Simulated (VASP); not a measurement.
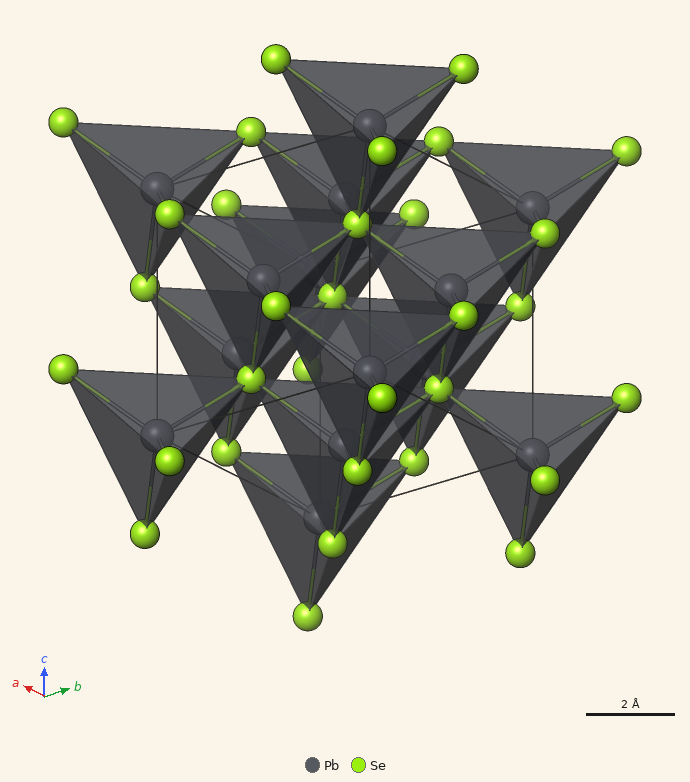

Fig. 1: The structure as given in the input (polyhedral view of the cell 4 times as large as that of the calculation, set on its symmetry axes, seen at an oblique angle; polyhedra are completed across the faces of the cell).

**Geometry relaxation of PbSe (part 1 of 2)**

PbSe (F-43m, 2 atoms in the cell), computed with DFT, plane waves, PAW, settings varied from a PBE run (VASP 6.6.1).

The structure was built on a prototype by a generator.

**INCAR**
```
ENCUT = 600.000000
SIGMA = 0.020000
EDIFF = 1.00e-07
EDIFFG = -5.00e-03
GGA = PE
PREC = Accurate
IBRION = 2
ISIF = 3
ISMEAR = -1
NBANDS = 17
NSW = 40
LASPH = .TRUE.
LCHARG = .FALSE.
LWAVE = .FALSE.
LREAL = .FALSE.
IVDW = 12
NELMIN = 8
NELM = 77
```

**KPOINTS**
```
KPOINTS created by Atomic Simulation Environment
0
Gamma
6 6 6
0 0 0
```

**POSCAR**
```
Pb Se
 1.0000000000000000
     0.0000000000000000    3.0486403613999999    3.0486403613999999
     3.0486403613999999    0.0000000000000000    3.0486403613999999
     3.0486403613999999    3.0486403613999999    0.0000000000000000
 Pb  Se
   1   1
Cartesian
  0.0000000000000000  0.0000000000000000  0.0000000000000000
  1.5243201807000000  1.5243201807000000  1.5243201807000000
```

Run on 1 CPU thread, shared host.

Run as:
```bash
mpirun -np 1 vasp_std
```

**OSZICAR**
```
N       E                     dE             d eps       ncg     rms          rms(c)
DAV:   1     0.170222710866E+03    0.17022E+03   -0.10413E+04   544   0.135E+03
DAV:   2     0.641014473528E+01   -0.16381E+03   -0.15828E+03   570   0.328E+02
DAV:   3    -0.636620560978E+01   -0.12776E+02   -0.12513E+02   676   0.971E+01
DAV:   4    -0.670585604872E+01   -0.33965E+00   -0.33935E+00   717   0.170E+01
DAV:   5    -0.671655969497E+01   -0.10704E-01   -0.10703E-01   724   0.301E+00    0.511E+00
DAV:   6    -0.643858493418E+01    0.27797E+00   -0.55613E-01   850   0.626E+00    0.325E+00
DAV:   7    -0.642413719560E+01    0.14448E-01   -0.15855E-01   696   0.208E+00    0.132E+00
DAV:   8    -0.642495383978E+01   -0.81664E-03   -0.22664E-02   800   0.154E+00    0.236E-01
DAV:   9    -0.642412782906E+01    0.82601E-03   -0.60004E-03   835   0.723E-01    0.701E-02
DAV:  10    -0.642415048812E+01   -0.22659E-04   -0.55183E-04   621   0.153E-01    0.225E-02
DAV:  11    -0.642419953698E+01   -0.49049E-04   -0.77631E-05   632   0.469E-02    0.147E-02
DAV:  12    -0.642420120808E+01   -0.16711E-05   -0.41624E-05   613   0.354E-02    0.103E-02
DAV:  13    -0.642420273826E+01   -0.15302E-05   -0.54922E-06   737   0.289E-02    0.447E-03
DAV:  14    -0.642420293265E+01   -0.19439E-06   -0.84175E-07   576   0.644E-03    0.110E-03
DAV:  15    -0.642420291517E+01    0.17472E-07   -0.12632E-07   533   0.187E-03
   1 F= -.71669100E+01 E0= -.71657558E+01  d E =-.716691E+01
       N       E                     dE             d eps       ncg     rms          rms(c)
DAV:   1    -0.438705313268E+02   -0.37446E+02   -0.17697E+03   690   0.901E+02    0.313E+01
DAV:   2    -0.157383499443E+02    0.28132E+02   -0.11816E+02   603   0.127E+02    0.130E+01
DAV:   3    -0.782785271220E+01    0.79105E+01   -0.33255E+01   649   0.686E+01    0.244E+00
DAV:   4    -0.776171697711E+01    0.66136E-01   -0.10044E+00   653   0.884E+00    0.101E+00
DAV:   5    -0.769377375657E+01    0.67943E-01   -0.18870E-01   695   0.453E+00    0.445E-01
DAV:   6    -0.769698896301E+01   -0.32152E-02   -0.13389E-02   547   0.134E+00    0.226E-01
DAV:   7    -0.769902075237E+01   -0.20318E-02   -0.20487E-03   582   0.269E-01    0.794E-02
DAV:   8    -0.769923965116E+01   -0.21890E-03   -0.63737E-04   627   0.265E-01    0.311E-02
DAV:   9    -0.769934461065E+01   -0.10496E-03   -0.10692E-04   557   0.638E-02    0.142E-02
DAV:  10    -0.769936064207E+01   -0.16031E-04   -0.31675E-05   579   0.499E-02    0.129E-03
DAV:  11    -0.769936139615E+01   -0.75408E-06   -0.91276E-07   676   0.761E-03    0.620E-04
DAV:  12    -0.769936143995E+01   -0.43800E-07   -0.14564E-07   538   0.240E-03
   2 F= -.81558804E+01 E0= -.81558804E+01  d E =-.988970E+00
       N       E                     dE             d eps       ncg     rms          rms(c)
DAV:   1    -0.137667569113E+02   -0.60674E+01   -0.14850E+02   690   0.150E+02    0.135E+01
DAV:   2    -0.844740558605E+01    0.53194E+01   -0.11132E+01   692   0.652E+01    0.436E+00
DAV:   3    -0.780930068332E+01    0.63810E+00   -0.29947E+00   710   0.245E+01    0.853E-01
DAV:   4    -0.782235736828E+01   -0.13057E-01   -0.88383E-02   677   0.215E+00    0.430E-01
DAV:   5    -0.782548100570E+01   -0.31236E-02   -0.37195E-03   642   0.406E-01    0.177E-01
DAV:   6    -0.782570506913E+01   -0.22406E-03   -0.72734E-04   553   0.167E-01    0.312E-02
DAV:   7    -0.782570881856E+01   -0.37494E-05   -0.37102E-05   682   0.435E-02    0.160E-02
DAV:   8    -0.782572441502E+01   -0.15596E-04   -0.36360E-05   547   0.279E-02    0.587E-03
DAV:   9    -0.782573266092E+01   -0.82459E-05   -0.93469E-06   568   0.147E-02    0.185E-03
DAV:  10    -0.782573359614E+01   -0.93522E-06   -0.87580E-07   640   0.535E-03    0.208E-03
DAV:  11    -0.782573390883E+01   -0.31269E-06   -0.11388E-07   519   0.236E-03    0.397E-04
DAV:  12    -0.782573387153E+01    0.37304E-07   -0.59319E-09   335   0.591E-04
   3 F= -.83619873E+01 E0= -.83619873E+01  d E =-.119508E+01
       N       E                     dE             d eps       ncg     rms          rms(c)
DAV:   1    -0.788936862725E+01   -0.63635E-01   -0.17309E+00   690   0.203E+01    0.126E+00
DAV:   2    -0.784079448570E+01    0.48574E-01   -0.95585E-02   691   0.472E+00    0.463E-01
DAV:   3    -0.783250011168E+01    0.82944E-02   -0.34824E-02   685   0.269E+00    0.819E-02
DAV:   4    -0.783254305467E+01   -0.42943E-04   -0.83664E-04   545   0.251E-01    0.348E-02
DAV:   5    -0.783254379481E+01   -0.74014E-06   -0.19294E-04   673   0.159E-01    0.145E-02
DAV:   6    -0.783254196574E+01    0.18291E-05   -0.27184E-05   678   0.825E-02    0.277E-03
DAV:   7    -0.783254327866E+01   -0.13129E-05   -0.10039E-06   578   0.867E-03    0.133E-03
DAV:   8    -0.783254430334E+01   -0.10247E-05   -0.34821E-07   595   0.397E-03    0.568E-04
DAV:   9    -0.783254424343E+01    0.59908E-07   -0.12881E-07   494   0.384E-03
   4 F= -.83632082E+01 E0= -.83632082E+01  d E =-.119630E+01
       N       E                     dE             d eps       ncg     rms          rms(c)
DAV:   1    -0.783902990997E+01   -0.64856E-02   -0.25242E-01   690   0.755E+00    0.489E-01
DAV:   2    -0.783169746697E+01    0.73324E-02   -0.14239E-02   691   0.185E+00    0.178E-01
DAV:   3    -0.783049776770E+01    0.11997E-02   -0.50848E-03   694   0.103E+00    0.327E-02
DAV:   4    -0.783051712493E+01   -0.19357E-04   -0.12615E-04   548   0.946E-02    0.131E-02
DAV:   5    -0.783052351326E+01   -0.63883E-05   -0.24971E-05   671   0.571E-02    0.568E-03
DAV:   6    -0.783052288761E+01    0.62565E-06   -0.32452E-06   645   0.277E-02    0.109E-03
DAV:   7    -0.783052246832E+01    0.41929E-06   -0.22548E-07   597   0.482E-03    0.451E-04
DAV:   8    -0.783052227604E+01    0.19227E-06   -0.30802E-08   424   0.216E-03    0.202E-04
DAV:   9    -0.783052230475E+01   -0.28710E-07   -0.21369E-08   451   0.125E-03
   5 F= -.83634920E+01 E0= -.83634920E+01  d E =-.119658E+01
       N       E                     dE             d eps       ncg     rms          rms(c)
DAV:   1    -0.783052488789E+01   -0.26118E-05   -0.29352E-07   406   0.844E-03    0.488E-04
DAV:   2    -0.783052489875E+01   -0.10867E-07   -0.15074E-08   276   0.205E-03    0.186E-04
DAV:   3    -0.783052489903E+01   -0.27921E-09   -0.60177E-09   278   0.102E-03    0.360E-05
DAV:   4    -0.783052489158E+01    0.74574E-08   -0.76717E-10   277   0.318E-04    0.233E-05
DAV:   5    -0.783052488923E+01    0.23476E-08   -0.32421E-10   275   0.255E-04    0.195E-05
DAV:   6    -0.783052488736E+01    0.18688E-08   -0.16187E-10   275   0.211E-04    0.107E-05
DAV:   7    -0.783052488820E+01   -0.83696E-09   -0.28572E-11   275   0.765E-05    0.273E-06
DAV:   8    -0.783052488923E+01   -0.10309E-08   -0.91861E-12   275   0.435E-05
   6 F= -.83634923E+01 E0= -.83634923E+01  d E =-.224697E-06
       N       E                     dE             d eps       ncg     rms          rms(c)
DAV:   1    -0.783053267259E+01   -0.77844E-05   -0.26130E-06   579   0.245E-02    0.156E-03
DAV:   2    -0.783053263363E+01    0.38965E-07   -0.13722E-07   275   0.592E-03    0.582E-04
DAV:   3    -0.783053260849E+01    0.25141E-07   -0.59754E-08   278   0.325E-03    0.988E-05
DAV:   4    -0.783053258035E+01    0.28137E-07   -0.81164E-09   276   0.103E-03    0.593E-05
DAV:   5    -0.783053257496E+01    0.53940E-08   -0.26049E-09   275   0.693E-04    0.562E-05
DAV:   6    -0.783053256903E+01    0.59247E-08   -0.19142E-09   275   0.743E-04    0.635E-05
DAV:   7    -0.783053256799E+01    0.10425E-08   -0.41000E-10   275   0.318E-04    0.271E-05
DAV:   8    -0.783053257190E+01   -0.39147E-08   -0.29105E-10   275   0.227E-04
   7 F= -.83634929E+01 E0= -.83634929E+01  d E =-.826697E-06
       N       E                     dE             d eps       ncg     rms          rms(c)
DAV:   1    -0.783053259105E+01   -0.23059E-07   -0.12219E-10   275   0.190E-04    0.388E-06
DAV:   2    -0.783053259105E+01   -0.13642E-11   -0.33465E-11   275   0.706E-05    0.314E-06
DAV:   3    -0.783053259093E+01    0.11596E-09   -0.88192E-12   275   0.484E-05    0.175E-06
DAV:   4    -0.783053259098E+01   -0.45247E-10   -0.16880E-12   275   0.228E-05    0.183E-06
DAV:   5    -0.783053259114E+01   -0.16007E-09   -0.15907E-12   275   0.194E-05    0.632E-07
DAV:   6    -0.783053259118E+01   -0.43883E-10   -0.46012E-13   275   0.722E-06    0.118E-07
DAV:   7    -0.783053259110E+01    0.85720E-10    0.56575E-12   275   0.494E-06    0.244E-07
DAV:   8    -0.783053259120E+01   -0.10323E-09   -0.18293E-12   275   0.251E-06
   8 F= -.83634929E+01 E0= -.83634929E+01  d E =-.320779E-08
       N       E                     dE             d eps       ncg     rms          rms(c)
DAV:   1    -0.783053264367E+01   -0.52570E-07   -0.11604E-10   275   0.168E-04    0.102E-05
DAV:   2    -0.783053264393E+01   -0.26580E-09   -0.32163E-12   275   0.486E-05    0.394E-06
DAV:   3    -0.783053264383E+01    0.10027E-09    0.64866E-12   275   0.244E-05    0.564E-07
DAV:   4    -0.783053264356E+01    0.27194E-09    0.19111E-13   275   0.620E-06    0.204E-07
DAV:   5    -0.783053264358E+01   -0.15916E-10   -0.71439E-13   275   0.471E-06    0.307E-07
DAV:   6    -0.783053264356E+01    0.15916E-10   -0.19308E-12   275   0.210E-06    0.118E-07
DAV:   7    -0.783053264356E+01   -0.40927E-11    0.25894E-12   275   0.101E-06    0.921E-08
DAV:   8    -0.783053264360E+01   -0.34106E-10    0.55366E-13   275   0.709E-07
   9 F= -.83634929E+01 E0= -.83634929E+01  d E =-.734157E-08
       N       E                     dE             d eps       ncg     rms          rms(c)
DAV:   1    -0.783053274844E+01   -0.10488E-06   -0.47050E-10   275   0.335E-04    0.202E-05
DAV:   2    -0.783053274902E+01   -0.58139E-09   -0.27078E-11   275   0.968E-05    0.785E-06
DAV:   3    -0.783053274885E+01    0.16803E-09   -0.68182E-12   275   0.483E-05    0.113E-06
DAV:   4    -0.783053274831E+01    0.53933E-09    0.44259E-12   275   0.118E-05    0.375E-07
DAV:   5    -0.783053274827E+01    0.39790E-10    0.10046E-11   275   0.842E-06    0.559E-07
DAV:   6    -0.783053274819E+01    0.80263E-10   -0.16373E-12   275   0.358E-06    0.240E-07
DAV:   7    -0.783053274824E+01   -0.44110E-10    0.45082E-12   275   0.182E-06    0.100E-07
DAV:   8    -0.783053274828E+01   -0.45475E-10    0.88150E-12   275   0.708E-07
  10 F= -.83634929E+01 E0= -.83634929E+01  d E =-.154963E-07
       N       E                     dE             d eps       ncg     rms          rms(c)
DAV:   1    -0.783053295794E+01   -0.20970E-06   -0.18777E-09   275   0.669E-04    0.404E-05
DAV:   2    -0.783053295917E+01   -0.12290E-08   -0.11302E-10   275   0.194E-04    0.157E-05
DAV:   3    -0.783053295884E+01    0.33515E-09   -0.37781E-11   275   0.966E-05    0.227E-06
DAV:   4    -0.783053295788E+01    0.95383E-09   -0.61700E-12   275   0.235E-05    0.748E-07
DAV:   5    -0.783053295758E+01    0.30627E-09   -0.15456E-12   275   0.167E-05    0.111E-06
DAV:   6    -0.783053295761E+01   -0.36835E-10   -0.63420E-12   275   0.711E-06    0.478E-07
DAV:   7    -0.783053295763E+01   -0.19327E-10    0.47692E-12   275   0.363E-06    0.188E-07
DAV:   8    -0.783053295759E+01    0.43201E-10    0.61751E-12   275   0.128E-06
  11 F= -.83634929E+01 E0= -.83634929E+01  d E =-.317408E-07
       N       E                     dE             d eps       ncg     rms          rms(c)
DAV:   1    -0.783053337717E+01   -0.41953E-06   -0.75524E-09   275   0.134E-03    0.807E-05
DAV:   2    -0.783053337943E+01   -0.22642E-08   -0.45770E-10   275   0.387E-04    0.314E-05
DAV:   3    -0.783053337867E+01    0.75579E-09   -0.14504E-10   275   0.193E-04    0.455E-06
DAV:   4    -0.783053337683E+01    0.18440E-08   -0.19281E-11   275   0.469E-05    0.150E-06
DAV:   5    -0.783053337641E+01    0.41746E-09   -0.11188E-12   275   0.334E-05    0.222E-06
DAV:   6    -0.783053337625E+01    0.15780E-09    0.35482E-12   275   0.142E-05    0.955E-07
DAV:   7    -0.783053337637E+01   -0.11869E-09   -0.69649E-14   275   0.726E-06    0.373E-07
DAV:   8    -0.783053337627E+01    0.10436E-09   -0.90362E-14   275   0.253E-06
  12 F= -.83634929E+01 E0= -.83634929E+01  d E =-.642938E-07
       N       E                     dE             d eps       ncg     rms          rms(c)
DAV:   1    -0.783053421588E+01   -0.83951E-06   -0.30177E-08   275   0.268E-03    0.161E-04
DAV:   2    -0.783053421997E+01   -0.40886E-08   -0.18182E-09   275   0.774E-04    0.628E-05
DAV:   3    -0.783053421848E+01    0.14920E-08   -0.60013E-10   275   0.387E-04    0.910E-06
DAV:   4    -0.783053421467E+01    0.38081E-08   -0.63292E-11   275   0.939E-05    0.299E-06
DAV:   5    -0.783053421383E+01    0.84628E-09   -0.95164E-12   275   0.668E-05    0.445E-06
DAV:   6    -0.783053421361E+01    0.22033E-09   -0.49209E-12   275   0.284E-05    0.191E-06
DAV:   7    -0.783053421363E+01   -0.27512E-10    0.88919E-12   275   0.145E-05    0.746E-07
DAV:   8    -0.783053421371E+01   -0.78899E-10    0.36870E-12   275   0.506E-06
  13 F= -.83634930E+01 E0= -.83634930E+01  d E =-.129464E-06
       N       E                     dE             d eps       ncg     rms          rms(c)
DAV:   1    -0.783053589443E+01   -0.16808E-05   -0.12073E-07   275   0.535E-03    0.323E-04
DAV:   2    -0.783053590093E+01   -0.64990E-08   -0.72858E-09   275   0.155E-03    0.126E-04
DAV:   3    -0.783053589774E+01    0.31926E-08   -0.24053E-09   275   0.773E-04    0.182E-05
DAV:   4    -0.783053589010E+01    0.76320E-08   -0.27124E-10   275   0.188E-04    0.598E-06
DAV:   5    -0.783053588837E+01    0.17362E-08   -0.68251E-11   275   0.134E-04    0.890E-06
DAV:   6    -0.783053588804E+01    0.32378E-09   -0.15088E-11   275   0.569E-05    0.382E-06
DAV:   7    -0.783053588807E+01   -0.24102E-10    0.11402E-12   275   0.290E-05    0.149E-06
DAV:   8    -0.783053588814E+01   -0.70258E-10    0.43953E-12   274   0.101E-05
  14 F= -.83634931E+01 E0= -.83634931E+01  d E =-.259274E-06
       N       E                     dE             d eps       ncg     rms          rms(c)
DAV:   1    -0.783053925706E+01   -0.33690E-05   -0.49162E-07   400   0.107E-02    0.670E-04
DAV:   2    -0.783053926039E+01   -0.33281E-08   -0.27536E-08   272   0.278E-03    0.253E-04
DAV:   3    -0.783053925284E+01    0.75443E-08   -0.10808E-08   272   0.140E-03    0.393E-05
DAV:   4    -0.783053924014E+01    0.12700E-07   -0.13208E-09   272   0.406E-04    0.238E-05
DAV:   5    -0.783053923643E+01    0.37160E-08   -0.51028E-10   272   0.317E-04    0.246E-05
DAV:   6    -0.783053923356E+01    0.28656E-08   -0.24514E-10   272   0.261E-04    0.146E-05
DAV:   7    -0.783053923434E+01   -0.77625E-09   -0.55789E-11   272   0.109E-04    0.319E-06
DAV:   8    -0.783053923570E+01   -0.13645E-08   -0.25541E-11   272   0.529E-05
  15 F= -.83634934E+01 E0= -.83634934E+01  d E =-.517317E-06
       N       E                     dE             d eps       ncg     rms          rms(c)
DAV:   1    -0.783054600380E+01   -0.67695E-05   -0.19904E-06   528   0.214E-02    0.136E-03
DAV:   2    -0.783054597847E+01    0.25329E-07   -0.10440E-07   272   0.517E-03    0.507E-04
DAV:   3    -0.783054595789E+01    0.20577E-07   -0.45434E-08   272   0.283E-03    0.857E-05
DAV:   4    -0.783054593313E+01    0.24758E-07   -0.61190E-09   272   0.889E-04    0.514E-05
DAV:   5    -0.783054592841E+01    0.47264E-08   -0.19606E-09   272   0.601E-04    0.487E-05
DAV:   6    -0.783054592337E+01    0.50363E-08   -0.14454E-09   272   0.645E-04    0.554E-05
DAV:   7    -0.783054592240E+01    0.96793E-09   -0.31661E-10   272   0.277E-04    0.237E-05
DAV:   8    -0.783054592573E+01   -0.33237E-08   -0.21503E-10   272   0.197E-04
  16 F= -.83634939E+01 E0= -.83634939E+01  d E =-.102715E-05
       N       E                     dE             d eps       ncg     rms          rms(c)
DAV:   1    -0.783055957868E+01   -0.13656E-04   -0.79922E-06   685   0.429E-02    0.273E-03
DAV:   2    -0.783055941270E+01    0.16598E-06   -0.43465E-07   400   0.103E-02    0.101E-03
DAV:   3    -0.783055935429E+01    0.58415E-07   -0.16985E-07   276   0.580E-03    0.159E-04
DAV:   4    -0.783055929732E+01    0.56965E-07   -0.18566E-08   272   0.140E-03    0.824E-05
DAV:   5    -0.783055928828E+01    0.90481E-08   -0.39302E-09   272   0.666E-04    0.762E-05
DAV:   6    -0.783055928487E+01    0.34040E-08   -0.20811E-09   272   0.716E-04    0.540E-05
DAV:   7    -0.783055928442E+01    0.45247E-09   -0.72158E-10   272   0.338E-04    0.199E-05
DAV:   8    -0.783055929027E+01   -0.58478E-08   -0.30125E-10   272   0.178E-04
  17 F= -.83634949E+01 E0= -.83634949E+01  d E =-.202669E-05
       N       E                     dE             d eps       ncg     rms          rms(c)
DAV:   1    -0.783058705951E+01   -0.27775E-04   -0.31922E-05   692   0.857E-02    0.547E-03
DAV:   2    -0.783058626969E+01    0.78982E-06   -0.17866E-06   688   0.206E-02    0.200E-03
DAV:   3    -0.783058607825E+01    0.19145E-06   -0.62870E-07   448   0.116E-02    0.335E-04
DAV:   4    -0.783058599072E+01    0.87528E-07   -0.22496E-08   272   0.134E-03    0.148E-04
DAV:   5    -0.783058593111E+01    0.59610E-07   -0.74995E-09   272   0.977E-04    0.654E-05
DAV:   6    -0.783058593690E+01   -0.57862E-08   -0.22253E-09   272   0.553E-04    0.271E-05
DAV:   7    -0.783058594708E+01   -0.10190E-07   -0.70476E-10   272   0.217E-04    0.137E-05
DAV:   8    -0.783058595011E+01   -0.30266E-08   -0.22584E-10   272   0.148E-04
  18 F= -.83634968E+01 E0= -.83634968E+01  d E =-.393811E-05
       N       E                     dE             d eps       ncg     rms          rms(c)
DAV:   1    -0.783064333815E+01   -0.57391E-04   -0.12755E-04   691   0.171E-01    0.109E-02
DAV:   2    -0.783063992628E+01    0.34119E-05   -0.71462E-06   691   0.412E-02    0.400E-03
DAV:   3    -0.783063924222E+01    0.68407E-06   -0.25705E-06   678   0.231E-02    0.727E-04
DAV:   4    -0.783063906373E+01    0.17849E-06   -0.54435E-08   275   0.214E-03    0.265E-04
DAV:   5    -0.783063896558E+01    0.98151E-07   -0.23424E-08   272   0.193E-03    0.173E-04
DAV:   6    -0.783063896618E+01   -0.60709E-09   -0.56988E-09   272   0.117E-03    0.455E-05
DAV:   7    -0.783063897553E+01   -0.93469E-08   -0.13436E-09   272   0.343E-04    0.395E-05
DAV:   8    -0.783063898687E+01   -0.11335E-07   -0.67098E-10   272   0.418E-04
  19 F= -.83635003E+01 E0= -.83635003E+01  d E =-.740419E-05
       N       E                     dE             d eps       ncg     rms          rms(c)
DAV:   1    -0.783076118297E+01   -0.12221E-03   -0.51008E-04   690   0.342E-01    0.219E-02
DAV:   2    -0.783074702877E+01    0.14154E-04   -0.28578E-05   692   0.824E-02    0.799E-03
DAV:   3    -0.783074444266E+01    0.25861E-05   -0.10280E-05   685   0.462E-02    0.145E-03
DAV:   4    -0.783074409835E+01    0.34431E-06   -0.25284E-07   534   0.429E-03    0.589E-04
DAV:   5    -0.783074389826E+01    0.20010E-06   -0.43095E-08   272   0.265E-03    0.220E-04
DAV:   6    -0.783074391561E+01   -0.17357E-07   -0.12191E-08   272   0.191E-03    0.513E-05
DAV:   7    -0.783074392691E+01   -0.11293E-07   -0.21441E-09   272   0.448E-04    0.347E-05
DAV:   8    -0.783074394385E+01   -0.16948E-07   -0.73213E-10   272   0.442E-04
  20 F= -.83635058E+01 E0= -.83635058E+01  d E =-.129239E-04
       N       E                     dE             d eps       ncg     rms          rms(c)
DAV:   1    -0.783101796119E+01   -0.27403E-03   -0.20406E-03   690   0.685E-01    0.437E-02
DAV:   2    -0.783096036209E+01    0.57599E-04   -0.11426E-04   692   0.165E-01    0.160E-02
DAV:   3    -0.783095032050E+01    0.10042E-04   -0.41099E-05   685   0.925E-02    0.290E-03
DAV:   4    -0.783094967510E+01    0.64540E-06   -0.10099E-06   545   0.856E-03    0.118E-03
DAV:   5    -0.783094928403E+01    0.39107E-06   -0.21112E-07   568   0.528E-03    0.507E-04
DAV:   6    -0.783094932034E+01   -0.36313E-07   -0.26844E-08   272   0.265E-03    0.948E-05
DAV:   7    -0.783094936291E+01   -0.42564E-07   -0.28152E-09   272   0.611E-04    0.409E-05
DAV:   8    -0.783094938533E+01   -0.22425E-07   -0.10252E-09   272   0.450E-04
  21 F= -.83635101E+01 E0= -.83635101E+01  d E =-.172720E-04
```

Run time: the VASP run behind this (2 atoms in its input) needed 1.8 min (wall time) on one MPI rank of Intel Xeon 6975P-C. The machine was shared with other jobs.
